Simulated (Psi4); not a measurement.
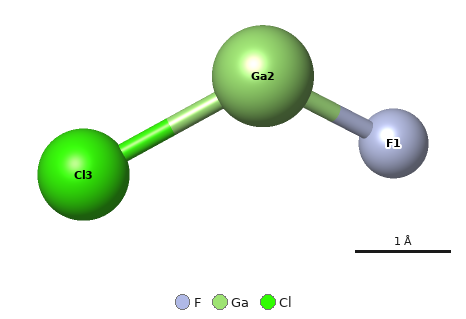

*The input geometry (ball-and-stick view, seen at a tilt; atoms are numbered from 1 in the order of the input). Sticks mark near contacts.*

**Excited-state calculation of GaClF**

System: GaClF, multiplicity 2, SMILES [F][Ga][Cl].
Method: TDDFT (B97-D)/cc-pV(D+d)Z, UKS, ddCOSMO solvent cyclohexane (Psi4 1.11).

The geometry comes from this level: PBE0-D4/def2-TZVP.

Input file (input.in):
```
memory 1600 MB

molecule mol {
  0 2
  F     -1.421100     0.295900    -0.754800
  Ga     0.066400     0.649600     0.112200
  Cl     1.343900    -1.010300     0.629300
  symmetry c1
}

set {
  basis         cc-pV(D+d)Z
  reference     uks
  scf_type      df
  tdscf_states  3
  tdscf_tda     false
  ddx           true
  ddx_model     cosmo
  ddx_solvent   cyclohexane
  ddx_radii_set uff
}

energy('td-b97-d')
```

Machine: 1 thread of Intel Xeon @ 2.90GHz (Ice Lake), 192 GiB of memory available, shared host.

Launch command:
```bash
psi4 input.in input.out -n 1
```

What the program printed:
```
Psi4 1.11 release

KeyError: 'b97'

Printing out the relevant lines from the Psithon --> Python processed input file:
    core.set_global_option("TDSCF_TDA", "false")
    core.set_global_option("DDX", "true")
    core.set_global_option("DDX_MODEL", "cosmo")
    core.set_global_option("DDX_SOLVENT", "cyclohexane")
    core.set_global_option("DDX_RADII_SET", "uff")
--> energy('td-b97-d')

!--------------------------------!
!                                !
!  'b97'                         !
!                                !
!--------------------------------!

    Psi4 run time: 0:00:00.16
```

Outcome:

- outcome: refused by the program

What went wrong:

The program refused the input: “'b97'”

Time and hardware: the Psi4 run behind this (3 atoms in its input) lasted 1.5 s of wall time on one thread of Intel Xeon Platinum 8375C (Ice Lake). The machine was shared, so the time is rough.
